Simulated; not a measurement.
## Molecular dynamics, with input and output: C4H8OSi (part 4 of 6)

The same run, continued: C4H8OSi; RKS PBE0-D4/STO-3G. It belongs to a series of runs on one base structure; here: dynamics from the last frame of an earlier run.

Geometry of the input (Å):
```
O  -2.7854  -0.9468  0.7131
Si -1.3234  -1.4944  -0.0995
C  0.1249  -0.2837  0.0148
C  1.4128  -0.4119  0.2507
C  1.6938  1.0828  0.1051
C  0.1821  1.2196  -0.2069
H  -2.9114  -0.0191  0.3825
H  -0.8964  -2.7097  0.5513
H  -1.6176  -1.6781  -1.5111
H  2.0775  -1.2241  0.3862
H  2.0019  1.6401  0.9662
H  2.3497  1.3514  -0.7655
H  -0.4350  1.8388  0.4394
H  -0.0506  1.4886  -1.2471
```

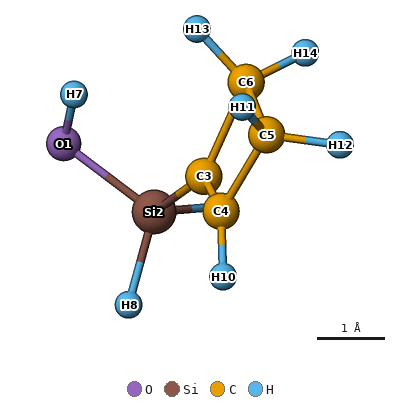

*The geometry at step 77 of the log (ball-and-stick view, seen at a tilt; atoms are numbered from 1 in the order of the input).*

Trajectory as extended XYZ, continued
```
14
Properties=species:S:1:pos:R:3:forces:R:3 step=36 time_fs=18.0 energy=-14021.08362 temperature=317.1
O    -2.7296   -0.9779    0.7129   -0.5234  -1.2305   0.2532
Si   -1.3396   -1.4681   -0.1109    0.6948  -1.0887  -0.1284
C     0.1092   -0.3155   -0.0287   -2.7902   1.0933  -0.2657
C     1.3714   -0.3943    0.3127    1.6052   0.6805   0.2682
C     1.7298    1.0643    0.0921   -1.8135   1.3923  -0.1725
C     0.1705    1.2221   -0.2498    0.3198  -0.5824  -0.7003
H    -2.6414   -0.0032    0.8094    0.0503   1.7304   0.1405
H    -0.9835   -2.7677    0.4266    0.0648   0.1624   0.0920
H    -1.6384   -1.7248   -1.4908   -0.1267   0.1699  -0.4643
H     1.9148   -1.1887    0.7479    1.2735  -1.3763   0.4239
H     1.9840    1.6914    0.9591    0.2573  -0.3643   0.3083
H     2.3447    1.4086   -0.7368    0.6471  -0.5552  -0.4788
H    -0.3322    1.8288    0.5089   -0.3404  -0.0092   0.2508
H    -0.1747    1.5670   -1.2555    0.6816  -0.0220   0.4731
14
Properties=species:S:1:pos:R:3:forces:R:3 step=41 time_fs=20.5 energy=-14020.98729 temperature=255.4
O    -2.7188   -0.9801    0.7144   -0.8283   0.7133   0.6906
Si   -1.3421   -1.4740   -0.1121    0.6492  -0.5050  -1.6361
C     0.1102   -0.2974   -0.0401   -2.9109   0.0400   0.2014
C     1.3668   -0.4021    0.3196    2.1548   0.0674   0.9433
C     1.7285    1.0761    0.0974   -1.3338  -0.0289  -3.1598
C     0.1796    1.2217   -0.2462    0.0348  -0.4978   0.4101
H    -2.6376    0.0209    0.8810    0.0759  -0.2693  -0.2189
H    -1.0479   -2.7784    0.4293    0.2932  -0.0369   0.0812
H    -1.6481   -1.7026   -1.5549    0.1254   0.2764   0.8808
H     1.8678   -1.2353    0.8125    0.6817  -0.1306  -0.3114
H     1.9828    1.6851    0.9180    0.8716   0.9068   1.9234
H     2.3316    1.4050   -0.8033   -0.1653  -0.9331   1.0596
H    -0.3708    1.8476    0.4758    0.0173  -0.2789   0.1645
H    -0.1552    1.5084   -1.2310    0.3346   0.6767  -1.0286
14
Properties=species:S:1:pos:R:3:forces:R:3 step=45 time_fs=22.5 energy=-14020.98914 temperature=256.3
O    -2.7124   -0.9806    0.7174   -0.9793   1.8909   1.0554
Si   -1.3431   -1.4795   -0.1154    0.5910  -0.0269  -1.8869
C     0.1007   -0.2825   -0.0486   -1.5255  -1.0160   0.8895
C     1.3704   -0.4077    0.3283    1.4074  -0.6575   1.2261
C     1.7227    1.0861    0.0920   -0.5108   0.3387  -0.7947
C     0.1870    1.2196   -0.2425   -0.6305   0.1945  -0.0479
H    -2.6311    0.0393    0.9304    0.1001  -1.5213  -0.5766
H    -1.0875   -2.7876    0.4347    0.4193  -0.0821   0.0053
H    -1.6515   -1.6737   -1.5742    0.1520   0.1711   1.1223
H     1.8626   -1.2837    0.8540    0.0056   1.1957  -1.0834
H     2.0145    1.7091    0.9545    0.2852  -0.2605  -0.0179
H     2.3184    1.3645   -0.8189    0.0279  -0.5586   0.9147
H    -0.4022    1.8519    0.4567    0.3242  -0.4125  -0.0224
H    -0.1231    1.4872   -1.2466    0.3334   0.7445  -0.7836
14
Properties=species:S:1:pos:R:3:forces:R:3 step=50 time_fs=25.0 energy=-14020.98728 temperature=255.0
O    -2.7076   -0.9757    0.7244   -0.9371  -0.1216   0.4819
Si   -1.3433   -1.4865   -0.1229    0.3507   0.3677  -0.7003
C     0.0829   -0.2688   -0.0549    0.8427  -2.0652   1.6796
C     1.3801   -0.4169    0.3439   -1.1959   0.7499   0.0662
C     1.7130    1.0998    0.0831   -0.0884  -0.2648   2.6959
C     0.1932    1.2182   -0.2392   -1.0516   0.8811  -2.1024
H    -2.6168   -0.0048    0.9643    0.2829   0.3732  -0.1868
H    -1.1145   -2.8024    0.4410    0.4913   0.0743  -0.1739
H    -1.6490   -1.6296   -1.5437   -0.0641  -0.1059   0.2152
H     1.8599   -1.2861    0.8516    0.2934   0.7071  -0.7208
H     2.0664    1.7229    0.9936   -0.4422  -1.0892  -1.6905
H     2.3088    1.2878   -0.7985    0.8481   0.1996  -0.4799
H    -0.4252    1.8377    0.4331    0.2589  -0.0580   0.1138
H    -0.0641    1.4978   -1.2980    0.4115   0.3518   0.8021
14
Properties=species:S:1:pos:R:3:forces:R:3 step=55 time_fs=27.5 energy=-14020.97534 temperature=247.5
O    -2.7063   -0.9712    0.7332   -0.7982  -1.3914  -0.0378
Si   -1.3427   -1.4927   -0.1318    0.2392   0.6119   0.8986
C     0.0689   -0.2651   -0.0530    2.2740  -2.3216   1.8571
C     1.3839   -0.4218    0.3598   -3.3380   3.0149  -1.3466
C     1.7031    1.1118    0.0855    0.4533  -2.1614   1.1387
C     0.1946    1.2209   -0.2456   -0.5346   0.7778  -2.2495
H    -2.5853   -0.0286    0.9874    0.4119   1.5284   0.1635
H    -1.1125   -2.8130    0.4370    0.4788   0.1949  -0.3041
H    -1.6509   -1.5917   -1.5031   -0.3631  -0.3351  -1.1160
H     1.8780   -1.2532    0.8100    1.0813  -0.9093   0.2612
H     2.0970    1.6813    0.9471   -0.1293   0.0698  -0.2458
H     2.3419    1.2197   -0.7964    0.2554   0.3852  -0.1119
H    -0.4337    1.8204    0.4167    0.0210   0.3749   0.2906
H     0.0167    1.5307   -1.3099   -0.0518   0.1611   0.8020
14
Properties=species:S:1:pos:R:3:forces:R:3 step=59 time_fs=29.5 energy=-14021.01833 temperature=275.3
O    -2.7075   -0.9707    0.7403   -0.4034   0.7599   0.5174
Si   -1.3418   -1.4968   -0.1379    0.1498   0.7349   0.8126
C     0.0654   -0.2704   -0.0450    2.1151  -1.8648   1.4058
C     1.3760   -0.4161    0.3683   -2.4679   2.2621  -0.9008
C     1.6966    1.1140    0.0918    0.7325  -3.5494  -1.6472
C     0.1936    1.2258   -0.2585   -0.1833   0.4307  -0.4934
H    -2.5441    0.0077    1.0098    0.0779  -0.6923  -0.4123
H    -1.0902   -2.8138    0.4214    0.4199   0.1171  -0.2912
H    -1.6663   -1.5748   -1.5113   -0.3183  -0.3498  -0.9875
H     1.9327   -1.2549    0.7816    0.4045  -0.1911  -0.0570
H     2.1159    1.6480    0.8961    0.5667   1.3765   1.7135
H     2.3811    1.1812   -0.8010   -0.6944   0.3768   0.7277
H    -0.4380    1.8204    0.4145    0.1446   0.3105   0.0621
H     0.0803    1.5651   -1.2873   -0.5438   0.2788  -0.4498
14
Properties=species:S:1:pos:R:3:forces:R:3 step=64 time_fs=32.0 energy=-14021.13808 temperature=351.8
O    -2.7101   -0.9676    0.7510    0.1630   1.2889   0.4869
Si   -1.3405   -1.5004   -0.1442   -0.3320   0.7364  -0.4940
C     0.0697   -0.2849   -0.0290    0.4707  -0.7095   0.3257
C     1.3564   -0.3997    0.3754    0.6212   0.0646   0.2407
C     1.6921    1.1019    0.0940    1.5679  -1.9606   0.1274
C     0.1915    1.2339   -0.2765   -0.0678   0.1980   0.7263
H    -2.4894    0.0178    1.0166   -0.2200  -1.2902  -0.4841
H    -1.0404   -2.8095    0.3869    0.3002  -0.0757  -0.1751
H    -1.7004   -1.5715   -1.5658    0.0725  -0.2231   0.4114
H     2.0148   -1.2591    0.7402   -1.0545   1.2421  -0.5550
H     2.1613    1.6691    0.9086   -0.4570   0.2591   0.2663
H     2.3956    1.1534   -0.7725   -0.6067   0.3522   0.2464
H    -0.4344    1.8355    0.4135    0.3440   0.0582  -0.2550
H     0.1304    1.6222   -1.2839   -0.8015   0.0596  -0.8677
14
Properties=species:S:1:pos:R:3:forces:R:3 step=68 time_fs=34.0 energy=-14021.11840 temperature=339.6
O    -2.7120   -0.9620    0.7607    0.2612  -0.6977  -0.3032
Si   -1.3400   -1.5022   -0.1497   -0.7043   0.4979  -1.0105
C     0.0753   -0.2994   -0.0147   -1.1298   0.3668  -0.5530
C     1.3420   -0.3856    0.3816    2.2050  -0.4004   0.4648
C     1.6937    1.0847    0.0955    1.2327  -0.0385   2.2824
C     0.1896    1.2411   -0.2888    0.2039   0.2016  -0.0559
H    -2.4530   -0.0230    1.0028    0.0522   0.6672   0.1611
H    -0.9874   -2.8085    0.3514    0.1492  -0.1059  -0.0955
H    -1.7260   -1.5790   -1.5975    0.3032  -0.1044   1.0991
H     2.0424   -1.2171    0.6864   -1.0412   0.7760  -0.1745
H     2.1828    1.7023    0.9374   -1.2812  -0.9036  -1.0966
H     2.3823    1.1463   -0.7388    0.2730   0.2993  -0.8488
H    -0.4181    1.8514    0.4036    0.1894   0.0729  -0.1381
H     0.1372    1.6699   -1.3145   -0.7134  -0.6313   0.2686
14
Properties=species:S:1:pos:R:3:forces:R:3 step=73 time_fs=36.5 energy=-14021.07949 temperature=314.3
O    -2.7134   -0.9575    0.7718    0.5201  -1.2290  -0.6343
Si   -1.3406   -1.5036   -0.1585   -0.6231   0.0000  -0.4634
C     0.0770   -0.3155    0.0004   -2.0715   1.5675  -1.2074
C     1.3332   -0.3690    0.3910    1.5430   0.5132  -0.0423
C     1.7008    1.0631    0.1066    0.1823   1.0535   0.7710
C     0.1883    1.2508   -0.3045    0.6038  -0.3608  -0.1606
H    -2.4042   -0.0370    0.9949    0.0636   1.1739   0.4142
H    -0.9142   -2.8117    0.3018   -0.1110   0.0636  -0.0445
H    -1.7425   -1.5936   -1.5819    0.2535  -0.0068   0.7153
H     2.0317   -1.1359    0.6149    0.6166  -1.4422   0.7691
H     2.1459    1.6996    0.9217   -0.7548  -0.5913  -0.4085
H     2.3787    1.1526   -0.7387    0.3094   0.0863  -0.6082
H    -0.3893    1.8761    0.3855   -0.1188   0.1680   0.1616
H     0.1089    1.6951   -1.3381   -0.4133  -0.9957   0.7379
14
Properties=species:S:1:pos:R:3:forces:R:3 step=77 time_fs=38.5 energy=-14020.99622 temperature=260.7
O    -2.7130   -0.9568    0.7791    1.2403   0.7154  -0.1732
Si   -1.3420   -1.5046   -0.1663   -0.1787  -0.2352   0.6948
C     0.0713   -0.3230    0.0084   -1.7221   2.2275  -1.2916
C     1.3321   -0.3546    0.3987    1.1449  -0.4812  -0.1162
C     1.7073    1.0492    0.1183   -0.5679   0.9649  -2.7738
C     0.1893    1.2573   -0.3172    0.5924  -1.0828   1.2338
H    -2.3638   -0.0031    1.0045   -0.6382  -0.8411  -0.0388
H    -0.8596   -2.8121    0.2602   -0.3047   0.1845   0.0175
H    -1.7452   -1.6060   -1.5390   -0.0489   0.0069  -0.4075
H     2.0398   -1.1207    0.5859    0.6650  -1.5429   0.8834
H     2.0837    1.6736    0.8922    0.4278   0.8504   1.4427
H     2.3883    1.1619   -0.7642   -0.3268  -0.1370   0.5970
H    -0.3697    1.9020    0.3764   -0.1037  -0.0091   0.1082
H     0.0674    1.6748   -1.3292   -0.1793  -0.6203  -0.1763
14
Properties=species:S:1:pos:R:3:forces:R:3 step=82 time_fs=41.0 energy=-14020.92430 temperature=214.6
O    -2.7085   -0.9539    0.7875    1.3276   0.7125  -0.2013
Si   -1.3441   -1.5063   -0.1745    0.0681  -0.1567   1.5913
C     0.0570   -0.3224    0.0128   -0.3005   2.5401  -0.8783
C     1.3363   -0.3404    0.4079    1.3176  -3.6361   0.0751
C     1.7131    1.0369    0.1211   -0.6618   2.4931  -2.6903
C     0.1930    1.2605   -0.3273    0.2401  -1.5434   2.3268
H    -2.3463   -0.0018    1.0155   -0.6663  -0.9862  -0.0650
H    -0.8078   -2.8035    0.2099   -0.4099   0.1038   0.1685
H    -1.7525   -1.6212   -1.5108   -0.3286   0.0250  -1.2972
H     2.0729   -1.1693    0.5937   -1.0475   0.5511   0.4162
H     2.0263    1.6819    0.9253    0.4868   0.4739   0.7969
H     2.3855    1.1668   -0.7657   -0.1238  -0.1191   0.7920
H    -0.3497    1.9325    0.3691    0.0343  -0.2970  -0.1307
H     0.0063    1.6183   -1.3313    0.0640  -0.1612  -0.9039
14
Properties=species:S:1:pos:R:3:forces:R:3 step=86 time_fs=43.0 energy=-14020.95907 temperature=236.9
O    -2.7014   -0.9499    0.7937    0.6291  -1.3864  -0.7690
Si   -1.3458   -1.5079   -0.1788   -0.2963   0.1127   0.8450
C     0.0442   -0.3128    0.0131    1.1298   2.2939  -0.2763
C     1.3441   -0.3409    0.4154   -0.0417  -3.9670  -0.2372
C     1.7152    1.0354    0.1139   -0.8875   3.6255   0.3573
C     0.1969    1.2577   -0.3276   -0.1872  -1.4031   1.0078
H    -2.3592   -0.0387    1.0226    0.1160   0.9601   0.4057
H    -0.7836   -2.7922    0.1764   -0.3748  -0.1139   0.3086
H    -1.7705   -1.6321   -1.5379   -0.1230   0.1316  -0.5380
H     2.0631   -1.1946    0.6199   -1.1482   0.9527   0.2566
H     2.0013    1.7098    0.9875    0.0133  -0.8928  -1.1701
H     2.3787    1.1660   -0.7356    0.7732   0.1388  -0.2325
H    -0.3332    1.9456    0.3591   -0.0586  -0.2387  -0.1132
H    -0.0398    1.5638   -1.3657    0.4562  -0.2136   0.1555
14
Properties=species:S:1:pos:R:3:forces:R:3 step=91 time_fs=45.5 energy=-14021.05009 temperature=295.4
O    -2.6904   -0.9495    0.7988    0.3682  -1.4647  -0.6901
Si   -1.3485   -1.5096   -0.1828   -0.5857   0.6157  -0.4830
C     0.0335   -0.2910    0.0124    2.3078   1.1870   0.4255
C     1.3525   -0.3579    0.4232   -2.6881  -0.9883  -1.1978
C     1.7138    1.0490    0.1064   -0.8943   2.1170   1.2053
C     0.2009    1.2479   -0.3240   -0.4202  -1.1752  -0.6097
H    -2.3696   -0.0367    1.0521    0.2540   0.8349   0.2913
H    -0.7730   -2.7848    0.1514   -0.3007  -0.2944   0.4003
H    -1.7977   -1.6381   -1.5942    0.2716   0.2534   0.8044
H     1.9989   -1.1858    0.6684    0.3517  -0.5994   0.5244
H     1.9727    1.7010    1.0065    0.0817  -0.7568  -1.3006
H     2.4107    1.1728   -0.7104    0.7811   0.2656  -0.4558
H    -0.3172    1.9509    0.3415   -0.3031   0.0108   0.0354
H    -0.0717    1.4855   -1.3970    0.7760  -0.0056   1.0503
14
Properties=species:S:1:pos:R:3:forces:R:3 step=95 time_fs=47.5 energy=-14021.11137 temperature=334.8
O    -2.6805   -0.9529    0.8011    0.5809   0.4459   0.0736
Si   -1.3514   -1.5101   -0.1866   -0.2349   0.9751  -0.7230
C     0.0329   -0.2691    0.0132    2.1807  -0.2775   0.7304
C     1.3507   -0.3760    0.4255   -3.1539   0.9794  -1.5540
C     1.7095    1.0677    0.1040   -0.0935  -0.4620  -1.1301
C     0.2027    1.2358   -0.3226   -0.2832  -0.6489  -0.3323
H    -2.3679   -0.0008    1.0878   -0.2350  -1.1775  -0.3999
H    -0.7779   -2.7905    0.1482   -0.3054  -0.1868   0.3588
H    -1.8095   -1.6326   -1.6105    0.3575   0.2470   1.0872
H     1.9552   -1.1967    0.7284    0.8284  -1.1048   0.5741
H     1.9538    1.6637    0.9702    0.5239   0.6845   0.5958
H     2.4676    1.1889   -0.7072   -0.4336   0.1117   0.4953
H    -0.3161    1.9541    0.3279   -0.3139  -0.0280  -0.0456
H    -0.0659    1.4225   -1.3828    0.5820   0.4418   0.2696
14
Properties=species:S:1:pos:R:3:forces:R:3 step=100 time_fs=50.0 energy=-14021.09190 temperature=322.3
O    -2.6664   -0.9561    0.8041    0.1446   0.1748   0.1350
Si   -1.3555   -1.5087   -0.1924    0.5386   1.2736   0.3230
C     0.0411   -0.2436    0.0173    0.5890  -2.2476   0.6692
C     1.3356   -0.3951    0.4222   -0.5280   0.4373  -0.3669
C     1.7039    1.0886    0.0960    0.6429  -2.0447  -1.2310
C     0.2038    1.2182   -0.3219   -0.0238   0.5601   0.5044
H    -2.3759   -0.0129    1.1124   -0.0259  -0.9262  -0.4059
H    -0.8008   -2.8059    0.1626   -0.3446   0.1282   0.2019
H    -1.8066   -1.6131   -1.5780    0.1056   0.1257   0.2411
H     1.9339   -1.2543    0.8271   -0.4968   0.8050  -0.4600
H     1.9579    1.6547    0.9596    0.4550   1.1049   1.2990
H     2.5147    1.2147   -0.6789   -1.0221   0.0026   0.4989
H    -0.3305    1.9551    0.3073   -0.1519  -0.2380  -0.2278
H    -0.0298    1.3690   -1.3591    0.1174   0.8443  -1.1808
14
Properties=species:S:1:pos:R:3:forces:R:3 step=105 time_fs=52.5 energy=-14020.94934 temperature=231.1
O    -2.6520   -0.9595    0.8073   -0.6893  -2.1489  -0.6637
Si   -1.3584   -1.5047   -0.1975    1.1184   1.4515   1.8534
C     0.0521   -0.2291    0.0247   -1.4951  -3.4460   0.1707
C     1.3177   -0.4116    0.4168    1.6625   0.7524   0.6485
C     1.7012    1.1003    0.0840    0.5615  -1.2754   3.0457
C     0.2046    1.2035   -0.3199   -0.0548   1.7149  -1.3364
H    -2.3823   -0.0670    1.1178    0.6883   1.5124   0.4301
H    -0.8437   -2.8146    0.1890   -0.2705   0.2606   0.0347
H    -1.7983   -1.5862   -1.5339   -0.2785  -0.0125  -1.0796
H     1.8894   -1.2725    0.9013   -0.7306   1.2305  -0.9806
H     1.9841    1.7000    1.0091   -0.4927  -0.5945  -1.0578
H     2.5094    1.2417   -0.6281    0.0329   0.0848  -0.8861
H    -0.3549    1.9438    0.2749   -0.1391  -0.1096  -0.0812
H     0.0159    1.3625   -1.3912    0.0870   0.5797  -0.0975
14
Properties=species:S:1:pos:R:3:forces:R:3 step=109 time_fs=54.5 energy=-14020.92042 temperature=212.2
O    -2.6419   -0.9669    0.8085   -0.6462  -0.9409  -0.1296
Si   -1.3591   -1.4993   -0.1990    1.1491   1.4362   1.7239
C     0.0562   -0.2295    0.0313   -2.4153  -3.3865  -0.3872
C     1.3085   -0.4219    0.4144    1.7393   2.3926   0.3482
C     1.7011    1.1047    0.0836    0.2624  -1.2851   3.8746
C     0.2051    1.1975   -0.3225    0.0199   1.9828  -2.6842
H    -2.3629   -0.0625    1.1347    0.3365   0.5217   0.0922
H    -0.8896   -2.8113    0.2123   -0.1027   0.1119  -0.0521
H    -1.8015   -1.5646   -1.5380   -0.2184  -0.0398  -1.0234
H     1.8255   -1.2390    0.9224    0.3068  -0.1815  -0.3042
H     1.9883    1.7188    1.0151   -0.6597  -0.9260  -1.3313
H     2.5011    1.2663   -0.6188    0.3441   0.0340  -1.2203
H    -0.3804    1.9297    0.2450   -0.1628   0.1030   0.1223
H     0.0559    1.3829   -1.4256    0.0470   0.1775   0.9713
14
Properties=species:S:1:pos:R:3:forces:R:3 step=114 time_fs=57.0 energy=-14021.00749 temperature=268.1
O    -2.6315   -0.9785    0.8098   -0.3530   1.3661   0.8913
Si   -1.3579   -1.4897   -0.1978    0.6055   1.0736   0.1099
C     0.0507   -0.2446    0.0376   -2.1208  -2.1107  -1.0410
C     1.3043   -0.4236    0.4127    1.0596   3.4874  -0.1307
C     1.7024    1.1039    0.0986    0.3368  -2.1374   0.2883
C     0.2059    1.1986   -0.3371    0.0608   1.3957  -1.6182
H    -2.3248   -0.0402    1.1564   -0.4126  -1.4175  -0.6046
H    -0.9516   -2.8026    0.2384    0.1334  -0.1721  -0.1240
H    -1.8142   -1.5394   -1.5896    0.2497  -0.0099   0.3147
H     1.7671   -1.2138    0.9376    1.2757  -1.4442   0.4977
H     1.9627    1.7008    0.9644    0.0377   0.3399   0.7869
H     2.4999    1.2961   -0.6626   -0.7794  -0.3862   0.1399
H    -0.4196    1.9168    0.2138    0.0888   0.0609   0.1312
H     0.1072    1.4176   -1.4227   -0.1821  -0.0457   0.3585
```

The PBE0-D4/STO-3G dynamics run behind this (14 atoms in its input) needed 10 min of wall time on one thread of Arm Neoverse V1. The command was `dft run input.yaml --threads 1 --pin off --max-ram 2048MiB --backend cpu --events-out ev --progress --plain --runs-dir out`. The host was shared, so the time is rough. The program was a development build.
